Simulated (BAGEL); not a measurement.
# AlH2ClO (SMILES [OH][AlH][Cl]): a chain of runs

Aim: the energy (HF/6-31+G*), then the energy (CASSCF(2,2)/6-31+G*) of AlH2ClO. 

Program for the calculation: BAGEL 1.2.2.

3 further runs of the same task are left out: 3 that didn't finish.

## (1) Starting point

AlH2ClO: 5 atoms, total charge 0, spin state singlet. As SMILES, `[OH][AlH][Cl]`. The shape is that of a PBE0-D4/def2-TZVP optimisation. This is one conformer, not always the lowest.

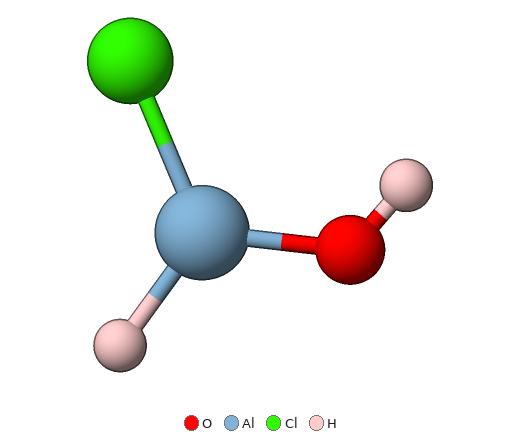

Viewed from a chosen angle; oxygen red, aluminium light blue, chlorine green, hydrogen pink.

## (2) The energy at HF/6-31+G(d) (density fitting with svp-jkfit, spherical functions) (run 1)

Input file calc.json:

```json
{ "bagel": [

{
  "title": "molecule",
  "basis": "6-31+gs.json",
  "df_basis": "svp-jkfit",
  "angstrom": "true",
  "geometry": [
    { "atom": "O", "xyz": [      -1.110100,       0.370900,      -0.514400 ] },
    { "atom": "Al", "xyz": [       0.431000,       0.184900,       0.137500 ] },
    { "atom": "Cl", "xyz": [       1.114900,      -1.725400,       0.662800 ] },
    { "atom": "H", "xyz": [      -1.719500,      -0.349100,      -0.669500 ] },
    { "atom": "H", "xyz": [       1.333500,       1.445000,       0.342200 ] }
  ]
},

{
  "title": "hf"
},

{
  "title": "print",
  "file": "orbitals.molden",
  "orbitals": "true"
}

]}
```

The basis set 6-31+G* is read from a file made from the Basis Set Exchange's data (not shown).

Launch:

```console
$ BAGEL_NUM_THREADS=1 BAGEL calc.json > calc.out
```

The program printed:

```text
* using 1 threads per process

  ===============================================================
  ===============================================================

  *** Geometry ***

  { "atom" : "O", "xyz" : [     -2.097785,      0.700899,     -0.972075 ] },
  { "atom" : "Al", "xyz" : [      0.814472,      0.349410,      0.259837 ] },
  { "atom" : "Cl", "xyz" : [      2.106856,     -3.260533,      1.252510 ] },
  { "atom" : "H", "xyz" : [     -3.249384,     -0.659703,     -1.265172 ] },
  { "atom" : "H", "xyz" : [      2.519950,      2.730654,      0.646664 ] },

  Number of auxiliary basis functions:      369

  Since a DF basis is specified, we compute 2- and 3-index integrals:
    o Being stored without compression. Storage requirement is 0.013 GB

  Number of basis functions:       66
  Number of electrons      :       40

    * METHOD: MOLECULE                             0.19

  *** RHF ***

  === Nuclear Repulsion ===
   129.3015907697

      * DIIS with orbital gradients will be used.

  === RHF iteration (6-31+gs.json) ===
      0       -777.28944633          0.03013308           0.05
      1       -777.42213283          0.02326287           0.05
      2       -777.53538332          0.00167219           0.05
      3       -777.53653210          0.00040573           0.04
      4       -777.53663346          0.00008838           0.04
      5       -777.53663742          0.00001933           0.05
      6       -777.53663766          0.00000673           0.03
      7       -777.53663769          0.00000199           0.04
      8       -777.53663770          0.00000080           0.03
      9       -777.53663770          0.00000025           0.03
     10       -777.53663770          0.00000007           0.03
     11       -777.53663770          0.00000002           0.03
     12       -777.53663770          0.00000001           0.03
    * SCF iteration converged.

    * Permanent dipole moment:
           (    0.282589,     0.001673,     0.114553) a.u.

    * METHOD: HF                                   0.64

    * METHOD: PRINT                                0.01

  ===============================================================
```

Run time: 1.1 s. Hardware: 1 thread of Intel Xeon Platinum 8488C (Sapphire Rapids), shared host; peak memory 0.14 GiB.

## (3) A single-point energy at CASSCF(2,2)/6-31+G(d) (density fitting with svp-jkfit, spherical functions, 2 states averaged) (run 2)

Input file casscf.json:

```json
{ "bagel": [

{
  "title": "molecule",
  "basis": "6-31+gs.json",
  "df_basis": "svp-jkfit",
  "angstrom": true,
  "geometry": [
    { "atom": "O", "xyz": [      -1.110100,       0.370900,      -0.514400 ] },
    { "atom": "Al", "xyz": [       0.431000,       0.184900,       0.137500 ] },
    { "atom": "Cl", "xyz": [       1.114900,      -1.725400,       0.662800 ] },
    { "atom": "H", "xyz": [      -1.719500,      -0.349100,      -0.669500 ] },
    { "atom": "H", "xyz": [       1.333500,       1.445000,       0.342200 ] }
  ]
},

{ "title": "hf" },

{ "title": "casscf", "nstate": 2, "nact": 2, "nclosed": 19, "active": [14, 26], "maxiter": 200, "natocc": true },

{ "title": "print", "file": "orbitals.molden", "orbitals": true }

]}
```

The basis set 6-31+G* is read from a file made from the Basis Set Exchange's data (not shown).

Launch:

```console
$ BAGEL_NUM_THREADS=1 BAGEL casscf.json > casscf.out
```

The program printed:

```text
* using 1 threads per process

  ===============================================================
  ===============================================================

  *** Geometry ***

  { "atom" : "O", "xyz" : [     -2.097785,      0.700899,     -0.972075 ] },
  { "atom" : "Al", "xyz" : [      0.814472,      0.349410,      0.259837 ] },
  { "atom" : "Cl", "xyz" : [      2.106856,     -3.260533,      1.252510 ] },
  { "atom" : "H", "xyz" : [     -3.249384,     -0.659703,     -1.265172 ] },
  { "atom" : "H", "xyz" : [      2.519950,      2.730654,      0.646664 ] },

  Number of auxiliary basis functions:      369

  Since a DF basis is specified, we compute 2- and 3-index integrals:
    o Being stored without compression. Storage requirement is 0.013 GB

  Number of basis functions:       66
  Number of electrons      :       40

    * METHOD: MOLECULE                             0.12

  *** RHF ***

  === Nuclear Repulsion ===
   129.3015907697

      * DIIS with orbital gradients will be used.

  === RHF iteration (6-31+gs.json) ===
      0       -777.28944633          0.03013308           0.03
      1       -777.42213283          0.02326287           0.03
      2       -777.53538332          0.00167219           0.03
      3       -777.53653210          0.00040573           0.03
      4       -777.53663346          0.00008838           0.03
      5       -777.53663742          0.00001933           0.03
      6       -777.53663766          0.00000673           0.04
      7       -777.53663769          0.00000199           0.04
      8       -777.53663770          0.00000080           0.04
      9       -777.53663770          0.00000025           0.04
     10       -777.53663770          0.00000007           0.04
     11       -777.53663770          0.00000002           0.03
     12       -777.53663770          0.00000001           0.03
    * SCF iteration converged.

    * Permanent dipole moment:
           (    0.282589,     0.001673,     0.114553) a.u.

    * METHOD: HF                                   0.54

  ---------------------------
      CASSCF calculation
  ---------------------------

    ==== Active orbitals : =====
         Orbital 14
         Orbital 26
    ============================

    * nstate   :      2
    * nclosed  :     19
    * nact     :      2
    * nvirt    :     45
  === CASSCF iteration (6-31+gs.json) ===

    * Using the second-order algorithm

      0  0      -777.53667111     1.63e-02      0.01
      0  1      -776.86060358     0.00e+00      0.01

      1  0      -777.52390652     2.92e-03      0.28
      1  1      -776.91896400     0.00e+00      0.28

      2  0      -777.51974737     2.06e-03      0.32
      2  1      -776.93987825     0.00e+00      0.32

      3  0      -777.51927155     2.30e-03      0.27
      3  1      -776.96889640     0.00e+00      0.27

      4  0      -777.52052160     2.47e-03      0.22
      4  1      -777.00329486     0.00e+00      0.22

      5  0      -777.52381667     2.61e-03      0.36
      5  1      -777.05202156     0.00e+00      0.36

      6  0      -777.52833351     2.54e-03      0.25
      6  1      -777.09207021     0.00e+00      0.25

      7  0      -777.53175466     2.34e-03      0.31
      7  1      -777.14256411     0.00e+00      0.31

      8  0      -777.52953023     3.54e-03      0.30
      8  1      -777.19477799     0.00e+00      0.30

      9  0      -777.52278586     2.86e-03      0.31
      9  1      -777.23226473     0.00e+00      0.31

     10  0      -777.52704768     9.55e-05      0.24
     10  1      -777.23497851     0.00e+00      0.24

     11  0      -777.52707009     1.95e-06      0.26
     11  1      -777.23498908     0.00e+00      0.26

     12  0      -777.52707190     1.76e-07      0.26
     12  1      -777.23498728     0.00e+00      0.26

     13  0      -777.52707192     2.46e-08      0.26
     13  1      -777.23498725     0.00e+00      0.26

     14  0      -777.52707192     3.45e-09      0.16
     14  1      -777.23498725     0.00e+00      0.16

    * Second-order optimization converged. *

     guess   0:   closed 1.                   open ..
     guess   1:   closed ..                   open 11

  === FCI iteration ===

      0  0      -777.52703455     2.78e-03      0.00
      0  1      -777.23498724     4.03e-05      0.00

      1  0 *    -777.52707192     1.12e-16      0.00
      1  1 *    -777.23498725     7.07e-16      0.00

     * ci vector, state   0, <S^2> = 0.0000
       2.     0.9997259353

     * ci vector, state   1, <S^2> = 0.0000
       ab     0.7069289893
       ba     0.7069289893

    * METHOD: CASSCF                               3.89

    * METHOD: PRINT                                0.01

  ===============================================================
```

It took 4.8 s on 1 thread of Intel Xeon Platinum 8488C (Sapphire Rapids), shared host; peak memory 0.14 GiB.

## (4) Summary of results

| quantity | value |
| --- | --- |
| run 1, HF/6-31+G*: total energy | -777.53664 Eh |
| run 1, HF/6-31+G*: dipole moment | 0.78 D |
| run 1, HF/6-31+G*: HOMO energy | -12.50 eV |
| run 1, HF/6-31+G*: LUMO energy | 1.19 eV |
| run 1, HF/6-31+G*: HOMO–LUMO gap | 13.69 eV |
| run 2, CASSCF(2,2)/6-31+G*: energy of the lowest of 2 roots | -777.52707 Eh |
| run 2, CASSCF(2,2)/6-31+G*: lowest excitation energy within this active space | 7.95 eV |

**Reading.** The orbitals (run 2, CASSCF(2,2)/6-31+G*) are averaged over several states, so each root lies above its own optimum (it can stand above Hartree-Fock), and forces and dipoles share that bias.
